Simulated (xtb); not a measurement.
**Run report: Si$_{3}$PH$_{8}$Cl, geometry relaxation (part 1 of 4)**

The run: geometry relaxation of Si$_{3}$PH$_{8}$Cl. Method and program: GFN2-xTB (xtb 6.7.1).

The geometry comes from this level: GFN2-xTB.

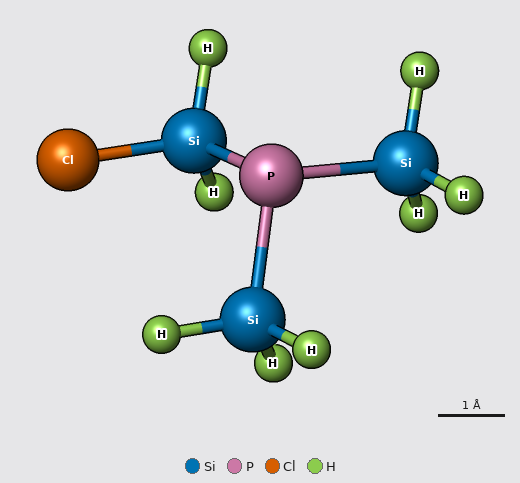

Figure 1. The input geometry (ball-and-stick view, seen at a tilt). Bond lengths as drawn: Cl–Si 2.00 Å, H–Si 1.46 to 1.47 Å and P–Si 2.22 to 2.23 Å.

## Summary

```tsv
quantity	value
outcome	converged
electrons treated	32
total energy	−16.399005 hartree
dispersion energy	−0.013205 hartree
basis functions	58
HOMO	−10.09 eV
LUMO	−5.91 eV
zero-point energy	0.067765 hartree
dipole moment	2.93 D
wavenumbers, lowest and highest	35 and 2290 cm⁻¹
hardware	1 thread of Intel Xeon (Sapphire Rapids), 256 GiB of memory available, shared host
wall time	1.2 s
peak memory	0.068 GiB
```

## The input (geom.xyz)
```
13
start
Si    -1.76221    -0.48443     0.83627
P      0.31116     0.33794     0.91623
Si     1.54333    -1.32215     0.09402
Si     0.33801     1.74869    -0.80118
Cl    -0.89221     3.27000    -0.37018
H     -2.66806     0.60633     1.18433
H     -1.80333    -1.56229     1.82169
H     -2.09442    -1.00990    -0.49243
H      1.06156    -1.79202    -1.20807
H      2.90372    -0.81036    -0.04496
H      1.47201    -2.40707     1.06788
H      1.69942     2.25882    -0.93556
H     -0.10899     1.16645    -2.06805
```

Launched with:
```bash
xtb geom.xyz --gfn 2 --ohess vtight -c 0 -P 1 > run.log 2> xtb.err
```

## The program's output
```
* xtb version 6.7.1
   ID    Z sym.   atoms
    1   14 Si     1, 3, 4
    2   15 P      2
    3   17 Cl     5
    4    1 H      6-13

           -------------------------------------------------
          |                Calculation Setup                |
           -------------------------------------------------

          program call               : xtb geom.xyz --gfn 2 --ohess vtight -c 0 -P 1
          coordinate file            : geom.xyz
          omp threads                :                     1

           -------------------------------------------------
          |                 G F N 2 - x T B                 |
           -------------------------------------------------

      * Hamiltonian:
        H0-scaling (s, p, d)           1.850000    2.230000    2.230000
        zeta-weighting                 0.500000
      * Dispersion:
        s8                             2.700000
        a1                             0.520000
        a2                             5.000000
        s9                             5.000000
      * Repulsion:
        kExp                           1.500000    1.000000
        rExp                           1.000000
      * Coulomb:
        alpha                          2.000000
        third order                    shell-resolved
        anisotropic                    true
        a3                             3.000000
        a5                             4.000000
        cn-shift                       1.200000
        cn-exp                         4.000000
        max-rad                        5.000000

          ...................................................
          :                      SETUP                      :
          :.................................................:
          :  # basis functions                  58          :
          :  # atomic orbitals                  53          :
          :  # shells                           23          :
          :  # electrons                        32          :
          :  max. iterations                   250          :
          :  Hamiltonian                  GFN2-xTB          :
          :  restarted?                      false          :
          :  GBSA solvation                  false          :
          :  PC potential                    false          :
          :  electronic temp.          300.0000000     K    :
          :  accuracy                    1.0000000          :
          :  -> integral cutoff          0.2500000E+02      :
          :  -> integral neglect         0.1000000E-07      :
          :  -> SCF convergence          0.1000000E-05 Eh   :
          :  -> wf. convergence          0.1000000E-03 e    :
          :  Broyden damping             0.4000000          :
          :  net charge                          0          :
          :  unpaired electrons                  0          :
          ...................................................

 iter      E             dE          RMSdq      gap      omega  full diag
   1    -16.2248686 -0.162249E+02  0.856E+00    5.21       0.0  T
   2    -16.4948239 -0.269955E+00  0.332E+00    4.15       1.0  T
   3    -16.4993091 -0.448514E-02  0.229E+00    4.20       1.0  T
   4    -16.5038047 -0.449563E-02  0.123E+00    4.12       1.0  T
   5    -16.5054326 -0.162792E-02  0.630E-01    4.17       1.0  T
   6    -16.5054911 -0.585090E-04  0.240E-01    4.20       1.0  T
   7    -16.5055366 -0.454748E-04  0.140E-01    4.17       1.0  T
   8    -16.5056131 -0.764922E-04  0.707E-02    4.18       1.0  T
   9    -16.5056255 -0.123983E-04  0.465E-02    4.18       1.0  T
  10    -16.5056336 -0.809800E-05  0.282E-02    4.18       1.0  T
  11    -16.5056360 -0.245301E-05  0.154E-02    4.18       1.8  T
  12    -16.5056368 -0.802831E-06  0.846E-03    4.18       3.3  T
  13    -16.5056369 -0.854986E-07  0.557E-03    4.18       5.0  T
  14    -16.5056370 -0.755782E-07  0.156E-03    4.18      17.8  T
  15    -16.5056370 -0.411372E-08  0.775E-04    4.18      35.8  T
  16    -16.5056370 -0.111188E-08  0.464E-04    4.18      59.8  T

   *** convergence criteria satisfied after 16 iterations ***

         #    Occupation            Energy/Eh            Energy/eV
      -------------------------------------------------------------
         1        2.0000           -1.0629279             -28.9237
       ...           ...                  ...                  ...
        10        2.0000           -0.4489042             -12.2153
        11        2.0000           -0.4479557             -12.1895
        12        2.0000           -0.4445936             -12.0980
        13        2.0000           -0.4343724             -11.8199
        14        2.0000           -0.4002405             -10.8911
        15        2.0000           -0.3995049             -10.8711
        16        2.0000           -0.3708729             -10.0920 (HOMO)
        17                         -0.2172436              -5.9115 (LUMO)
        18                         -0.2149329              -5.8486
        19                         -0.2124496              -5.7810
        20                         -0.2090953              -5.6898
        21                         -0.2066217              -5.6225
       ...                                ...                  ...
        53                          1.1647936              31.6956
      -------------------------------------------------------------
                  HL-Gap            0.1536294 Eh            4.1805 eV
             Fermi-level           -0.2940583 Eh           -8.0017 eV

 SCC (total)                   0 d,  0 h,  0 min,  0.021 sec
 SCC setup                      ...        0 min,  0.000 sec (  0.540%)
 Dispersion                     ...        0 min,  0.000 sec (  0.239%)
 classical contributions        ...        0 min,  0.000 sec (  0.111%)
 integral evaluation            ...        0 min,  0.002 sec ( 11.231%)
 iterations                     ...        0 min,  0.011 sec ( 53.436%)
 molecular gradient             ...        0 min,  0.007 sec ( 33.558%)
 printout                       ...        0 min,  0.000 sec (  0.807%)

         :::::::::::::::::::::::::::::::::::::::::::::::::::::
         ::                     SUMMARY                     ::
         :::::::::::::::::::::::::::::::::::::::::::::::::::::
         :: total energy             -16.398999518025 Eh    ::
         :: gradient norm              0.000568546703 Eh/a0 ::
         :: HOMO-LUMO gap              4.180467427412 eV    ::
         ::.................................................::
         :: SCC energy               -16.505599953057 Eh    ::
         :: -> isotropic ES            0.049666049220 Eh    ::
         :: -> anisotropic ES         -0.001295216069 Eh    ::
         :: -> anisotropic XC          0.003259474369 Eh    ::
         :: -> dispersion             -0.013197431977 Eh    ::
         :: repulsion energy           0.106600435031 Eh    ::
         :: add. restraining           0.000000000000 Eh    ::
         :: total charge              -0.000000000000 e     ::
         :::::::::::::::::::::::::::::::::::::::::::::::::::::

      -----------------------------------------------------------
     |                   =====================                   |
     |                        A N C O P T                        |
     |                   =====================                   |
     |               Approximate Normal Coordinate               |
     |                Rational Function Optimizer                |
      -----------------------------------------------------------
      -----------------------------------------------------------
     |                   =====================                   |
     |                        A N C O P T                        |
     |                   =====================                   |
     |               Approximate Normal Coordinate               |
     |                Rational Function Optimizer                |
      -----------------------------------------------------------

          ...................................................
          :                      SETUP                      :
          :.................................................:
          :   optimization level         verytight          :
          :   max. optcycles                   260          :
          :   ANC micro-cycles                  20          :
          :   degrees of freedom                33          :
          :.................................................:
          :   RF solver                   davidson          :
          :   write xtbopt.log                true          :
          :   linear?                        false          :
          :   energy convergence         0.1000000E-06 Eh   :
          :   grad. convergence          0.2000000E-03 Eh/α :
          :   maxmium RF displ.          1.0000000          :
          :   Hlow (freq-cutoff)         0.1000000E-01      :
          :   Hmax (freq-cutoff)         5.0000000          :
          :   S6 in model hess.         20.0000000          :
          ...................................................

generating ANC from exact Hessian ...
Using Lindh-Hessian (1995)
 Shifting diagonal of input Hessian by    1.0441656867096902E-002
 Lowest  eigenvalues of input Hessian
    0.010000    0.010097    0.000000    0.010139    0.010173    0.010178
    0.000000    0.000000    0.000000    0.000000    0.000000    0.010568
    0.012033    0.013676    0.013810    0.013876    0.014015    0.014277
 Highest eigenvalues
    0.508103    0.590131    0.591118    0.593811    0.610268    0.610635

........................................................................
.............................. CYCLE    1 ..............................
........................................................................

 iter      E             dE          RMSdq      gap      omega  full diag
   1    -16.5056370 -0.165056E+02  0.251E-04    4.18       0.0  T
   2    -16.5056370 -0.174520E-09  0.152E-04    4.18     181.9  T
   3    -16.5056370 -0.379003E-10  0.101E-04    4.18     273.6  T
     SCC iter.                  ...        0 min,  0.003 sec
     gradient                   ...        0 min,  0.007 sec
 * total energy  :   -16.3989995 Eh     change       -0.9422720E-09 Eh
   gradient norm :     0.0005663 Eh/α   predicted     0.0000000E+00 (-100.00%)
   displ. norm   :     0.0168720 α      lambda       -0.3384597E-05
   maximum displ.:     0.0104793 α      in ANC's #9, #1, #16, ...

........................................................................
.............................. CYCLE    2 ..............................
........................................................................

 iter      E             dE          RMSdq      gap      omega  full diag
   1    -16.5059359 -0.165059E+02  0.378E-02    4.18       0.0  T
   2    -16.5059362 -0.246183E-06  0.246E-02    4.18       1.1  T
   3    -16.5059360  0.132184E-06  0.955E-03    4.18       2.9  T
   4    -16.5059362 -0.182755E-06  0.439E-03    4.18       6.3  T
   5    -16.5059362 -0.317260E-07  0.180E-03    4.18      15.4  T
   6    -16.5059362 -0.589868E-09  0.907E-04    4.18      30.6  T
   7    -16.5059362 -0.947306E-09  0.421E-04    4.18      66.0  T
     SCC iter.                  ...        0 min,  0.007 sec
     gradient                   ...        0 min,  0.005 sec
 * total energy  :   -16.3989994 Eh     change        0.1421768E-06 Eh
   gradient norm :     0.0007248 Eh/α   predicted    -0.1692372E-05 (*******%)
   displ. norm   :     0.0091558 α      lambda       -0.2401462E-05
   maximum displ.:     0.0056382 α      in ANC's #9, #1, #3, ...

........................................................................
.............................. CYCLE    3 ..............................
........................................................................

 iter      E             dE          RMSdq      gap      omega  full diag
   1    -16.5057875 -0.165058E+02  0.210E-02    4.18       0.0  T
   2    -16.5057877 -0.118362E-06  0.129E-02    4.18       2.2  T
   3    -16.5057876  0.455951E-07  0.591E-03    4.18       4.7  T
   4    -16.5057877 -0.658400E-07  0.238E-03    4.18      11.7  T
   5    -16.5057877 -0.104113E-07  0.104E-03    4.18      26.8  T
   6    -16.5057877 -0.347509E-09  0.520E-04    4.18      53.3  T
   7    -16.5057877 -0.303778E-09  0.252E-04    4.18     110.0  T
     SCC iter.                  ...        0 min,  0.004 sec
     gradient                   ...        0 min,  0.004 sec
 * total energy  :   -16.3990011 Eh     change       -0.1724969E-05 Eh
   gradient norm :     0.0002325 Eh/α   predicted    -0.1201307E-05 ( -30.36%)
   displ. norm   :     0.0111017 α      lambda       -0.8825642E-06
   maximum displ.:     0.0058200 α      in ANC's #1, #12, #14, ...

........................................................................
.............................. CYCLE    4 ..............................
........................................................................

 iter      E             dE          RMSdq      gap      omega  full diag
   1    -16.5057641 -0.165058E+02  0.227E-02    4.18       0.0  T
   2    -16.5057642 -0.791623E-07  0.139E-02    4.18       2.0  T
   3    -16.5057642  0.137643E-07  0.439E-03    4.18       6.3  T
   4    -16.5057642 -0.237751E-07  0.148E-03    4.18      18.7  T
   5    -16.5057642 -0.629989E-08  0.797E-04    4.18      34.8  T
   6    -16.5057642 -0.492484E-09  0.427E-04    4.18      65.0  T
     SCC iter.                  ...        0 min,  0.003 sec
     gradient                   ...        0 min,  0.004 sec
 * total energy  :   -16.3990011 Eh     change        0.4460519E-07 Eh
   gradient norm :     0.0003150 Eh/α   predicted    -0.4415926E-06 (*******%)
   displ. norm   :     0.0075253 α      lambda       -0.8695806E-06
   maximum displ.:     0.0046294 α      in ANC's #1, #3, #14, ...

........................................................................
.............................. CYCLE    5 ..............................
........................................................................

 iter      E             dE          RMSdq      gap      omega  full diag
   1    -16.5057880 -0.165058E+02  0.143E-02    4.18       0.0  T
   2    -16.5057881 -0.332525E-07  0.879E-03    4.18       3.2  T
   3    -16.5057881  0.121247E-08  0.258E-03    4.18      10.8  T
   4    -16.5057881 -0.626707E-08  0.116E-03    4.18      23.9  T
   5    -16.5057881 -0.215512E-08  0.721E-04    4.18      38.5  T
   6    -16.5057881 -0.187978E-09  0.449E-04    4.18      61.8  T
     SCC iter.                  ...        0 min,  0.003 sec
     gradient                   ...        0 min,  0.004 sec
 * total energy  :   -16.3990019 Eh     change       -0.8017304E-06 Eh
   gradient norm :     0.0001121 Eh/α   predicted    -0.4357541E-06 ( -45.65%)
   displ. norm   :     0.0126835 α      lambda       -0.5550004E-06
   maximum displ.:     0.0084992 α      in ANC's #1, #3, #2, ...

........................................................................
.............................. CYCLE    6 ..............................
........................................................................

 iter      E             dE          RMSdq      gap      omega  full diag
   1    -16.5057708 -0.165058E+02  0.124E-02    4.18       0.0  T
   2    -16.5057708 -0.139702E-07  0.794E-03    4.18       3.5  T
   3    -16.5057708  0.628415E-09  0.254E-03    4.18      10.9  T
   4    -16.5057708 -0.488182E-08  0.111E-03    4.18      24.9  T
   5    -16.5057708 -0.123856E-08  0.642E-04    4.18      43.2  T
   6    -16.5057708  0.478160E-10  0.299E-04    4.18      92.9  T
     SCC iter.                  ...        0 min,  0.003 sec
     gradient                   ...        0 min,  0.004 sec
 * total energy  :   -16.3990022 Eh     change       -0.3877233E-06 Eh
   gradient norm :     0.0002014 Eh/α   predicted    -0.2769400E-06 ( -28.57%)
   displ. norm   :     0.0145085 α      lambda       -0.4864413E-06
   maximum displ.:     0.0097339 α      in ANC's #1, #3, #5, ...
```
